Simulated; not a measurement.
# Sc2W: one candidate structure

Aim: relax Sc2W from this start, cubic Laves (C15) type (Fd-3m, No. 227), and see where it ends.

Computed with an electronic-structure code (DFT PBE, scalar-relativistic, plane waves, PAW, unless a step's input says otherwise).

### Step 1. The structure to begin with

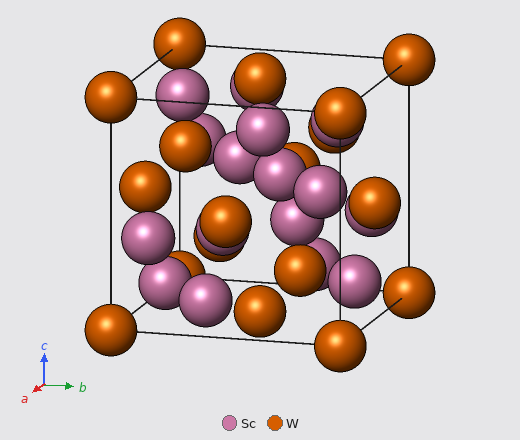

The starting structure, seen slightly off an axis (scandium pink, tungsten orange). Atoms on the faces are drawn again on the opposite ones. The cell drawn here is the conventional one.

Structure file:

```cif
data_structure
_symmetry_space_group_name_H-M 'Fd-3m:1'
_symmetry_Int_Tables_number 227
_cell_length_a 7.6108
_cell_length_b 7.6108
_cell_length_c 7.6108
_cell_angle_alpha 90.000
_cell_angle_beta 90.000
_cell_angle_gamma 90.000
_cell_volume 440.85
loop_
_atom_site_label
_atom_site_type_symbol
_atom_site_symmetry_multiplicity
_atom_site_Wyckoff_symbol
_atom_site_fract_x
_atom_site_fract_y
_atom_site_fract_z
_atom_site_occupancy
Sc1 Sc 16 c 0.12500 0.12500 0.12500 1
W1 W 8 b 0.00000 0.00000 0.50000 1
```

This is candidate A: cubic Laves (C15) type (Fd-3m, No. 227).

### Step 2. Quick check of gap, pressure and forces (candidate A)

input.yaml

```yaml
crystal:
  lattice:
    - [0.0, 3.8053934328, 3.8053934328]
    - [3.8053934328, 0.0, 3.8053934328]
    - [3.8053934328, 3.8053934328, 0.0]
  atoms:
    - { symbol: Sc, position: [0.625, 0.625, 0.625] }
    - { symbol: Sc, position: [0.125, 0.625, 0.625] }
    - { symbol: Sc, position: [0.625, 0.625, 0.125] }
    - { symbol: Sc, position: [0.625, 0.125, 0.625] }
    - { symbol: W, position: [0.0, 0.0, 0.0] }
    - { symbol: W, position: [0.25, 0.25, 0.25] }
basis:
  ecutwfc: 420
kpoints:
  mp_grid: { grid: [4, 4, 4] }
hamiltonian:
  xc: pbe
scf:
  occupations: { method: gaussian, width: 0.1 }
  lower_state_search: "off"
output:
  forces: true
  stress: true
  eigenvalues: true
```

Launch:

```sh
dft run input.yaml --threads 1 --pin off --max-ram 2560MiB --backend cpu --events-out ev --progress --plain --runs-dir out
```

Output, cut to the lines that bear on the results:

```text
Warning: RAYON_NUM_THREADS=1 ignored (pool sized by the plan → 1); use --threads N
[...]
Pseudopotentials: kind: paw
Pseudopotential: Sc, paw, valence charge 11, recommended cutoff 420 eV (normal), Sc.paw
Pseudopotential: W, paw, valence charge 14, recommended cutoff 420 eV (normal), W.paw
Functional definition: PBE
[...]
Crystal: 6 atoms, lattice volume = 110.212 Å³
Basis set: ecut = 420 eV, 2109 PW (Γ), exchange–correlation on 72×72×72 points (8 copies of the dense FFT grid, shifted against one another)
Bands: 44, of which v1, the nominal top of the filled ones, is band 36 counted from 1 (35 counted from 0)
Symmetry: 48 space group operations
Space group: Fd-3m (ITA 227), of the structure as read, at distance tolerance 4.8e-5 Å
[...]
SCF converged after 6 iterations
Free energy (F): -29307.842045 eV
[...]
E sigma→0 (E₀):  -29307.823634 eV
Entropy (-TS):   -0.036822 eV (-6.137 meV/atom)
Fermi energy:    14.543633 eV
[...]
--- Forces (eV/Å), atoms counted from 1 ---
  atom   1  Sc     0.00000000    -0.00000000     0.00000000
  atom   2  Sc     0.00000000    -0.00000000     0.00000000
  atom   3  Sc     0.00000000    -0.00000000     0.00000000
  atom   4  Sc     0.00000000     0.00000000    -0.00000000
  atom   5  W     -0.00000000    -0.00000000     0.00000000
  atom   6  W     -0.00000000    -0.00000000     0.00000000
[...]
--- Stress (GPa, compression-positive) ---
        5.748650      -0.000000       0.000000
       -0.000000       5.748650       0.000000
        0.000000      -0.000000       5.748650
  P = ⅓ Tr σ = 5.7486 GPa (57.486 kbar)
--- Band table (eV; the first three rows and the last of 8) ---
[...]
```

Wall time 2.3 s (1 thread of Arm Neoverse V2, shared host); peak memory 0.37 GiB.

From the probe: pressure 5.7 GPa, largest force 0.00 eV/Å, gap on this mesh none (metal). With stress or forces this large, a rough relaxation on a coarse mesh goes ahead of the careful one.

### Step 3. A loose first relaxation (candidate A)

Changes to input.yaml since step 2:

```diff
@@ -25 +25,6 @@
   eigenvalues: true
+relax:
+  adjacent_minimum: "off"
+  f_tol: 0.04
+  max_steps: 70
+  cell: { stress_tol: 0.4 }
```

Launch:

```sh
dft run input.yaml --threads 1 --pin off --max-ram 2560MiB --backend cpu --events-out ev --progress --plain --runs-dir out
```

Output:

```text
Warning: RAYON_NUM_THREADS=1 ignored (pool sized by the plan → 1); use --threads N
Engine: dft, aarch64-unknown-linux-gnu
[... 4 set-up lines as earlier in the session ...]
  parameter kappa = 0.804
  parameter beta = 0.06672455060314922
  exchange = pbe_x(kappa = kappa, mu = beta*pi^2/3)
  correlation = pbe_c(beta = beta)
Crystal: 6 atoms, lattice volume = 110.212 Å³
Basis set: ecut = 420 eV, 2109 PW (Γ), exchange–correlation on 72×72×72 points (8 copies of the dense FFT grid, shifted against one another)
Bands: 44, of which v1, the nominal top of the filled ones, is band 36 counted from 1 (35 counted from 0)
[... 2 set-up lines as earlier in the session ...]
k-points: 8 of 64
Non-local potential: Sc, projectors of the file, l = 0: 3, l = 1: 2, l = 2: 3, l = 3: 1
Non-local potential: W, projectors of the file, l = 0: 3, l = 1: 2, l = 2: 2, l = 3: 1
PAW form: soft (Blöchl's): semilocal exchange-correlation on the pseudo side does not see the compensation charge
PAW one-centre angular grid: Sc, 590 points (default); XC on 64 Gauss nodes
PAW one-centre angular grid: W, 590 points (default); XC on 64 Gauss nodes
Initial density: superposition of atomic densities (neutral atoms: chi_scale 0, normalization atom), corrected by the library's trained network
Initial wavefunctions: pseudopotential atomic-orbital guess
Functional: x = pbe(κ = 0.804, μ = 0.2195149727645171), c = pbe(β = 0.06672455060314922)
SCF iter   1: F=—  HF=-29307.867518 eV  |F-HF|=—  |Δ(HF+E_count)|=         —  Δρ=8.15e-3  dr2=2.00e-1  ethr=1.77e-3  ⟨swp⟩=6.0  Hψ=1347  notcnv=0
preconditioner: auto → Resta (q_TF=auto, 2.541 Å⁻¹)  ε∞=39.4  [insulator: Δε(μ)=0.149 eV  Ē_g=2.797 eV  σ=0.100 eV  W_gap=0.71  n_scr=26 (ndim 8)  ℏωp=17.3 eV  f_vac=0.000  D(μ)=5.94/eV (n_scr^D=58)  ε∞_Penn≈39.4]
SCF iter   2: F=—  HF=-29307.848716 eV  |F-HF|=—  |Δ(HF+E_count)|=   1.88e-2  Δρ=4.23e-3  dr2=4.81e-2  ethr=2.78e-4  ⟨swp⟩=1.0  Hψ=416  notcnv=0
SCF iter   3: F=—  HF=-29307.842036 eV  |F-HF|=—  |Δ(HF+E_count)|=   6.68e-3  Δρ=6.10e-4  dr2=2.43e-4  ethr=6.68e-5  ⟨swp⟩=2.0  Hψ=420  notcnv=0
SCF iter   4: F=—  HF=-29307.842051 eV  |F-HF|=—  |Δ(HF+E_count)|=   1.51e-5  Δρ=1.70e-4  dr2=3.46e-5  ethr=3.37e-7  ⟨swp⟩=2.0  Hψ=577  notcnv=0
SCF iter   5: F=—  HF=-29307.842045 eV  |F-HF|=—  |Δ(HF+E_count)|=   6.77e-6  Δρ=3.14e-5  dr2=9.27e-7  ethr=4.81e-8  ⟨swp⟩=2.0  Hψ=429  notcnv=0
SCF iter   6: F=-29307.842045 eV  HF=-29307.842045 eV  |F-HF|=1.62e-9  |Δ(HF+E_count)|=   1.46e-7  Δρ=6.38e-6  dr2=3.33e-8  ethr=1.39e-10  ⟨swp⟩=9.0  Hψ=1439  notcnv=0
SCF 1 converged in 6 iterations: F = -29307.842045 eV  dr2 = 3.33e-8
relax step   1: F+E_penalty+E_count = -29307.84204472 eV  Δ(F+E_penalty+E_count) = +0.000e0 eV  max|allowed force component| = 1.927e-17 eV/Å  Δτ_max = 0.0000 Å  P = +5.749 GPa  Ω = 110.212 Å³  (6 SCF iters, dr2 threshold 1.00e-7 eV, accepted)
Crystal: 6 atoms, lattice volume = 120.203 Å³
Basis set: ecut = 420 eV, 2397 PW (Γ), exchange–correlation on 72×72×72 points (8 copies of the dense FFT grid, shifted against one another)
Initial density: handed on by an earlier stage of this run
Initial wavefunctions: those handed on with the density
iter 1 solved again at ethr=2.31e-3 eV; its pass at ethr=3.10e-3 eV (dr2=1.66e0 eV) is discarded
SCF iter   1: F=—  HF=-29308.075654 eV  |F-HF|=—  |Δ(HF+E_count)|=         —  Δρ=2.01e-2  dr2=1.70e0  ethr=2.31e-3  ⟨swp⟩=1.0  Hψ=1650  notcnv=0
preconditioner: auto → Kerker (q_TF=auto, 2.505 Å⁻¹)  [metal: Δε(μ)=0.079 eV  Ē_g=2.657 eV  σ=0.100 eV  W_gap=0.42  n_scr=26 (ndim 8)  ℏωp=16.6 eV  f_vac=0.000  D(μ)=7.79/eV (n_scr^D=64)]
SCF iter   2: F=—  HF=-29307.931253 eV  |F-HF|=—  |Δ(HF+E_count)|=   1.44e-1  Δρ=8.07e-3  dr2=2.97e-1  ethr=2.31e-3  ⟨swp⟩=2.0  Hψ=413  notcnv=0
SCF iter   3: F=—  HF=-29307.902855 eV  |F-HF|=—  |Δ(HF+E_count)|=   2.84e-2  Δρ=1.12e-3  dr2=1.08e-3  ethr=4.12e-4  ⟨swp⟩=2.0  Hψ=456  notcnv=0
SCF iter   4: F=—  HF=-29307.903099 eV  |F-HF|=—  |Δ(HF+E_count)|=   2.44e-4  Δρ=1.78e-4  dr2=1.37e-4  ethr=1.51e-6  ⟨swp⟩=2.1  Hψ=679  notcnv=0
SCF iter   5: F=—  HF=-29307.903078 eV  |F-HF|=—  |Δ(HF+E_count)|=   2.08e-5  Δρ=2.98e-5  dr2=1.18e-6  ethr=1.91e-7  ⟨swp⟩=2.0  Hψ=428  notcnv=0
SCF iter   6: F=-29307.903078 eV  HF=-29307.903078 eV  |F-HF|=5.14e-9  |Δ(HF+E_count)|=   1.17e-7  Δρ=5.19e-6  dr2=2.67e-8  ethr=8.33e-10  ⟨swp⟩=7.2  Hψ=1349  notcnv=0
SCF 2 converged in 6 iterations: F = -29307.903078 eV  dr2 = 2.67e-8
relax step   2: F+E_penalty+E_count = -29307.90307827 eV  Δ(F+E_penalty+E_count) = -6.103e-2 eV  max|allowed force component| = 1.018e-16 eV/Å  Δτ_max = 0.0000 Å  P = -3.100 GPa  Ω = 120.203 Å³  energy of the carried Pulay correction = -2.455e-3 eV  (6 SCF iters, dr2 threshold 6.00e-7 eV, accepted)
Crystal: 6 atoms, lattice volume = 116.503 Å³
Basis set: ecut = 420 eV, 2229 PW (Γ), exchange–correlation on 72×72×72 points (8 copies of the dense FFT grid, shifted against one another)
iter 1 solved again at ethr=2.64e-4 eV; its pass at ethr=3.10e-3 eV (dr2=1.90e-1 eV) is discarded
SCF iter   1: F=—  HF=-29307.963283 eV  |F-HF|=—  |Δ(HF+E_count)|=         —  Δρ=6.89e-3  dr2=1.91e-1  ethr=2.64e-4  ⟨swp⟩=1.0  Hψ=1607  notcnv=0
preconditioner: auto → Kerker (q_TF=auto, 2.518 Å⁻¹)  [metal: Δε(μ)=0.069 eV  Ē_g=2.621 eV  σ=0.100 eV  W_gap=0.37  n_scr=26 (ndim 8)  ℏωp=16.9 eV  f_vac=0.000  D(μ)=10.06/eV (n_scr^D=112)]
SCF iter   2: F=—  HF=-29307.946412 eV  |F-HF|=—  |Δ(HF+E_count)|=   1.69e-2  Δρ=2.71e-3  dr2=3.16e-2  ethr=2.64e-4  ⟨swp⟩=1.5  Hψ=363  notcnv=0
SCF iter   3: F=—  HF=-29307.943403 eV  |F-HF|=—  |Δ(HF+E_count)|=   3.01e-3  Δρ=4.23e-4  dr2=1.63e-4  ethr=4.39e-5  ⟨swp⟩=2.0  Hψ=418  notcnv=0
SCF iter   4: F=—  HF=-29307.943397 eV  |F-HF|=—  |Δ(HF+E_count)|=   5.47e-6  Δρ=1.00e-4  dr2=3.84e-5  ethr=2.27e-7  ⟨swp⟩=2.0  Hψ=645  notcnv=0
SCF iter   5: F=—  HF=-29307.943394 eV  |F-HF|=—  |Δ(HF+E_count)|=   3.63e-6  Δρ=1.83e-5  dr2=8.62e-7  ethr=5.33e-8  ⟨swp⟩=2.0  Hψ=406  notcnv=0
SCF iter   6: F=-29307.943394 eV  HF=-29307.943394 eV  |F-HF|=3.82e-9  |Δ(HF+E_count)|=   1.12e-9  Δρ=3.82e-6  dr2=1.42e-8  ethr=8.33e-10  ⟨swp⟩=6.1  Hψ=1271  notcnv=0
SCF 3 converged in 6 iterations: F = -29307.943394 eV  dr2 = 1.42e-8
relax step   3: F+E_penalty+E_count = -29307.94339383 eV  Δ(F+E_penalty+E_count) = -4.032e-2 eV  max|allowed force component| = 8.943e-17 eV/Å  Δτ_max = 0.0000 Å  P = -0.243 GPa  Ω = 116.503 Å³  energy of the carried Pulay correction = -1.587e-3 eV  (6 SCF iters, dr2 threshold 6.00e-7 eV, accepted)
Basis set: ecut = 420 eV, 2229 PW (Γ), exchange–correlation on 80×80×80 points (8 copies of the dense FFT grid, shifted against one another)
Initial wavefunctions: pseudopotential atomic-orbital guess (no wavefunctions were taken with the density)
iter 1 solved again at ethr=1.35e-6 eV; its pass at ethr=3.10e-3 eV (dr2=9.70e-4 eV) is discarded
SCF iter   1: F=—  HF=-29307.944794 eV  |F-HF|=—  |Δ(HF+E_count)|=         —  Δρ=1.73e-4  dr2=2.33e-6  ethr=1.35e-6  ⟨swp⟩=2.6  Hψ=2059  notcnv=0
eigensolver tolerance schedule: the retry pair's looser diagonalisation over-reported the residual by 415.96 of it (diagonalisation noise at 0.22 of the residual, at the tolerance the schedule requests for it); recorded, not acted on — ethr = c·dr2/N_el stays at c = 1.0e-1
preconditioner: auto → Kerker (q_TF=auto, 2.518 Å⁻¹)  [metal: Δε(μ)=0.093 eV  Ē_g=2.645 eV  σ=0.100 eV  W_gap=0.49  n_scr=26 (ndim 8)  ℏωp=16.9 eV  f_vac=0.000  D(μ)=8.97/eV (n_scr^D=112)]
SCF iter   2: F=—  HF=-29307.944845 eV  |F-HF|=—  |Δ(HF+E_count)|=   5.05e-5  Δρ=8.93e-5  dr2=6.67e-7  ethr=3.23e-9  ⟨swp⟩=2.5  Hψ=601  notcnv=0
SCF iter   3: F=—  HF=-29307.944860 eV  |F-HF|=—  |Δ(HF+E_count)|=   1.48e-5  Δρ=3.61e-6  dr2=4.28e-9  ethr=9.26e-10  ⟨swp⟩=2.1  Hψ=646  notcnv=0
iter 4 did not close the SCF: its close was put off for the readings that it lacked (scf_convergence_deferred on its scf_iter line)
SCF iter   4: F=-29307.944860 eV  HF=-29307.944860 eV  |F-HF|=3.60e-10  |Δ(HF+E_count)|=   6.16e-9  Δρ=5.56e-7  dr2=1.18e-10  ethr=5.94e-12  ⟨swp⟩=2.0  Hψ=439  notcnv=0
iter 5 did not close the SCF: its close was put off for the readings that it lacked (scf_convergence_deferred on its scf_iter line)
SCF iter   5: F=-29307.944860 eV  HF=-29307.944860 eV  |F-HF|=7.28e-12  |Δ(HF+E_count)|=  3.75e-10  Δρ=1.11e-7  dr2=1.20e-11  ethr=1.00e-12  ⟨swp⟩=1.0  Hψ=352  notcnv=0
SCF iter   6: F=-29307.944860 eV  HF=-29307.944860 eV  |F-HF|=7.28e-12  |Δ(HF+E_count)|=  1.09e-11  Δρ=1.81e-8  dr2=3.08e-13  ethr=1.00e-12  ⟨swp⟩=1.6  Hψ=768  notcnv=0
SCF 4 converged in 6 iterations: F = -29307.944860 eV  dr2 = 3.08e-13
relax step   4: F+E_penalty+E_count = -29307.94485957 eV  Δ(F+E_penalty+E_count) = -1.466e-3 eV  max|allowed force component| = 9.021e-17 eV/Å  Δτ_max = 0.0000 Å  P = -0.250 GPa  Ω = 116.503 Å³  stress off target by 2.50e-1 GPa  SCF on the basis re-selected at this cell (its energy is not comparable with the rows above)  (6 SCF iters)
basis re-selected at this cell: Δ(F+E_penalty+E_count) = -1.466e-3 eV, ΔP = -0.007 GPa vs the last step (what re-selecting the basis moved, of the pressure what is left beyond the Pulay correction that the steps carried, after the strain that the cell walked since its last selection, with what the two solves' SCF thresholds leave and, on support functions, any second-order correction that the steps lacked; it is no measure of the basis error at this ecutwfc). The dense FFT grid was sized anew with the basis: this SCF ran on 40×40×40 points, the steps before it on 36×36×36, so part of this shift can come from that change (see relax.cell in the input reference). This SCF's stress stands 2.50e-1 GPa from its target on what of the cell is left free (relax.cell.stress_tol is 4.00e-1 GPa) and its largest allowed force component is 9.02e-17 eV/Å (relax.f_tol is 4.00e-2 eV/Å): within both
SCF converged after 6 iterations
Free energy (F): -29307.944860 eV
Harris-Foulkes:  -29307.944860 eV  (|F-HF|=7.28e-12)
Internal energy: -29307.900001 eV  (E = F + TS)
E sigma→0 (E₀):  -29307.922430 eV
Entropy (-TS):   -0.044859 eV (-7.476 meV/atom)
Fermi energy:    13.617629 eV
--- Per-component energies (eV) ---
  E_band       = -844.492155
  E_kinetic    = 1943.707616
  E_local      = -4539.312590  (includes V_loc(G=0)·N_el)
  E_nonlocal   = 342.087379
  E_hartree    = 1559.652645
  E_xc         = -949.000639
  E_vxc        = -991.576046  (∫ρ·V_xc dr)
  E_paw        = -20949.737257  (= ΣΔE_a)
  E_vpaw       = -718.703739  (= ΣTr[D̂ρ^β])
  E_aug_tail   = -0.000078  (compensation charges beyond the density's cutoff)
  E_ewald      = -6715.297077
  E_smearing   = -0.044859  (= −TS)
  E_closure    = 0.000000  (closes the sum)
  Σ components = -29307.944860   (vs F -29307.944860, Δ=0.00e0)
--- Forces (eV/Å), atoms counted from 1 ---
  atom   1  Sc     0.00000000     0.00000000     0.00000000
  atom   2  Sc     0.00000000    -0.00000000    -0.00000000
  atom   3  Sc     0.00000000    -0.00000000    -0.00000000
  atom   4  Sc     0.00000000    -0.00000000    -0.00000000
  atom   5  W     -0.00000000    -0.00000000    -0.00000000
  atom   6  W      0.00000000     0.00000000     0.00000000
  max |Σ_I F_I| component: 2.78e-17 eV/Å
--- Stress (GPa, compression-positive) ---
       -0.250128       0.000000       0.000000
        0.000000      -0.250128       0.000000
        0.000000       0.000000      -0.250128
  P = ⅓ Tr σ = -0.2501 GPa (-2.501 kbar)
--- Band table (eV; the first three rows and the last of 8) ---
  k-point 0: bands = ["-59.9697", "-59.9629", "-35.1361", "-34.8373", "-34.8373", "-34.8373", "-24.1325", "-24.1325", "-24.1325", "-24.0762", "-24.0762", "-24.0762", "-14.8551", "-14.0292", "-14.0292", "-14.0292", "-13.7660", "-13.7660", "-13.2164", "-13.2164", "-13.2164", "-13.1521", "-13.1521", "-13.1521", "7.5823", "10.9719", "11.8218", "11.8218", "11.8218", "12.6525", "12.6525", "12.7448", "12.7448", "12.7448", "13.3905", "13.3905", "13.3905", "13.9434", "13.9434", "15.3232", "15.3232", "15.3232", "15.4998", "15.4998"]
  k-point 1: bands = ["-59.9690", "-59.9636", "-35.1058", "-34.8697", "-34.8375", "-34.8375", "-24.1356", "-24.1356", "-24.1307", "-24.0771", "-24.0732", "-24.0732", "-14.7217", "-13.9927", "-13.9718", "-13.9718", "-13.7256", "-13.7256", "-13.3526", "-13.3103", "-13.3103", "-13.2162", "-13.1642", "-13.1642", "8.1757", "11.1295", "11.4467", "11.7786", "11.7786", "12.2030", "12.7764", "12.7764", "12.9373", "12.9373", "13.3904", "13.5375", "13.5375", "14.0597", "14.0597", "15.2269", "15.2269", "15.3215", "15.5334", "15.5334"]
  k-point 2: bands = ["-59.9680", "-59.9646", "-35.0633", "-34.9142", "-34.8376", "-34.8376", "-24.1384", "-24.1384", "-24.1274", "-24.0796", "-24.0704", "-24.0704", "-14.5645", "-13.9211", "-13.9211", "-13.8195", "-13.7134", "-13.5608", "-13.5608", "-13.5310", "-13.5310", "-13.2161", "-13.1674", "-13.1674", "9.3549", "10.1705", "10.9377", "11.8291", "11.8291", "12.7021", "12.7475", "12.7475", "13.0613", "13.0613", "13.8177", "13.8177", "14.1330", "14.3695", "14.3695", "14.3723", "14.6775", "14.6775", "15.1647", "16.2588"]
  k-point 7: bands = ["-59.9663", "-59.9663", "-34.9892", "-34.9892", "-34.8378", "-34.8378", "-24.1427", "-24.1427", "-24.1044", "-24.1044", "-24.0651", "-24.0651", "-14.2335", "-14.2335", "-13.8047", "-13.8047", "-13.6204", "-13.6204", "-13.5796", "-13.5796", "-13.3402", "-13.3402", "-13.2741", "-13.2741", "10.2481", "10.2481", "11.1536", "11.1536", "12.4536", "12.4536", "12.6924", "12.6924", "13.1664", "13.1664", "13.5727", "13.5727", "13.6659", "13.6659", "14.4498", "14.4498", "14.9134", "14.9134", "16.0538", "16.0538"]
--- Relaxed structure (3 steps of the walk, 3 accepted, 1 SCFs on fresh bases) ---
  F+E_penalty+E_count = -29307.94485957 eV   max|allowed force component| = 9.021e-17 eV/Å   (the final SCF, on the basis selected at the relaxed cell)
  cell:  # Å, volume = 116.5032 Å³
    - [1.1591971374837466e-33, 3.8764657073186948, 3.8764657073186948]
    - [3.8764657073186948, 1.3247967285528532e-33, 3.8764657073186948]
    - [3.8764657073186948, 3.8764657073186948, 5.095372032895588e-35]
  atoms:
    - { symbol: Sc, position: [0.625, 0.625, 0.625] }
    - { symbol: Sc, position: [0.12499999999999989, 0.625, 0.625] }
    - { symbol: Sc, position: [0.625, 0.625, 0.12499999999999989] }
    - { symbol: Sc, position: [0.625, 0.12499999999999989, 0.625] }
    - { symbol: W, position: [-8.162782315905074e-34, 1.6236442060777294e-33, -4.234353943168498e-35] }
    - { symbol: W, position: [0.25, 0.25, 0.25] }
```

It took 11 s on 1 thread of Arm Neoverse V2, shared host; peak memory 0.4 GiB.

Relaxation path:

```csv
step,E - E(step 1) (eV/cell),largest force component (eV/Å),pressure (GPa),volume (Å³)
1,0.0000,0.0000,5.75,110.21
2,-0.0610,0.0000,-3.10,120.20
3,-0.1013,0.0000,-0.24,116.50
4,-0.1028,0.0000,-0.25,116.50
```

Step 1 is the start. Step 4 repeats the geometry before it on a plane-wave basis chosen anew for that cell, so its energy need not be comparable with the rows above.

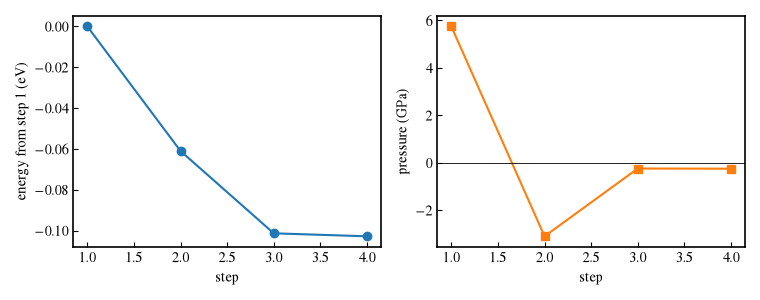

Energy and pressure along the relaxation.

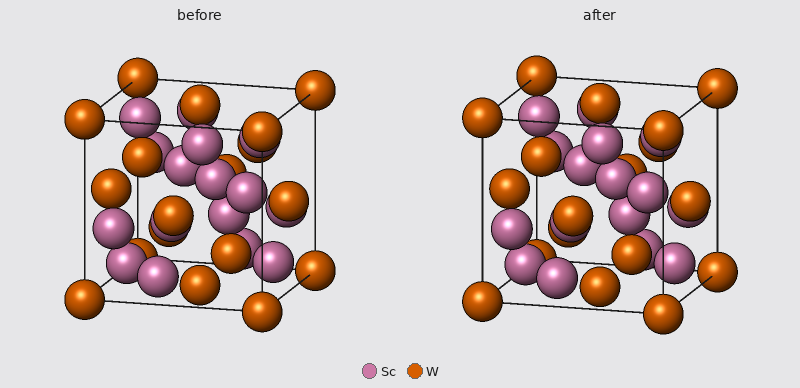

The structure before (left) and after (right) the relaxation, drawn at the same scale.

Lengths and angles in the start's conventional setting:

|  | before | after | change |
| --- | --- | --- | --- |
| a (Å) | 7.611 | 7.753 | +1.9 % |
| b (Å) | 7.611 | 7.753 | +1.9 % |
| c (Å) | 7.611 | 7.753 | +1.9 % |
| volume (Å³/atom) | 18.37 | 19.42 | +5.7 % |
| shortest distance (Å) | 2.691 | 2.741 | +1.9 % |
| space group (0.01 Å) | Fd-3m | Fd-3m | same |

The run keeps the 48 symmetry operations of the start, so it could not have lowered the symmetry.

(Continued in part 2 of 3.)
